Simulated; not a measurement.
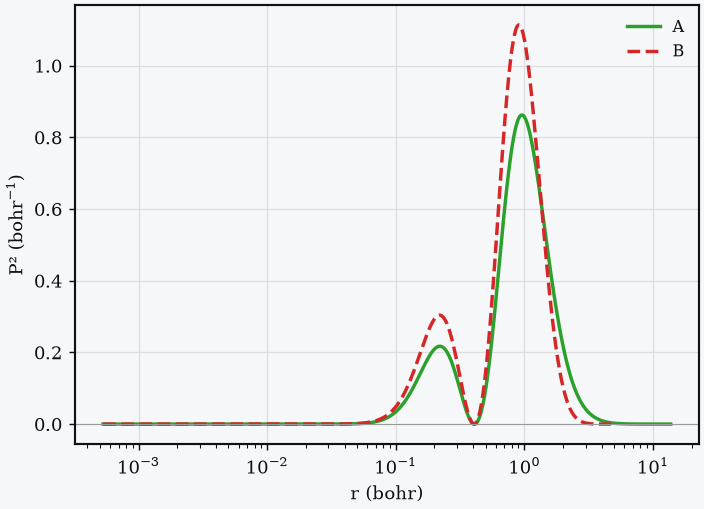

Two charge states of americium were computed: Am in [Rn] 5f7 7s2 (high spin); Am⁷⁺ in [Xe] 4f14 5d10 5f3 6s2 6p5 (high spin). Theory: scalar-relativistic Kohn-Sham, PBE, spin-polarised, spherical densities, point nucleus (computed with the in-house radial solver).

The plot shows P² of the 5f up orbital in both runs (large components where relativistic).

**Assign A and B.**

A is Am in [Rn] 5f7 7s2 (high spin) (⟨r⟩ = 1.34 bohr, eigenvalue −3.69 eV); B is Am⁷⁺ in [Xe] 4f14 5d10 5f3 6s2 6p5 (high spin) (⟨r⟩ = 1.08 bohr, eigenvalue −95.4 eV). Fewer electrons screen less, so the orbital shrinks.

Of two timed runs behind this, the shorter needed 0.33 s of wall time and the longer 3 s, on one thread (processor not recorded).
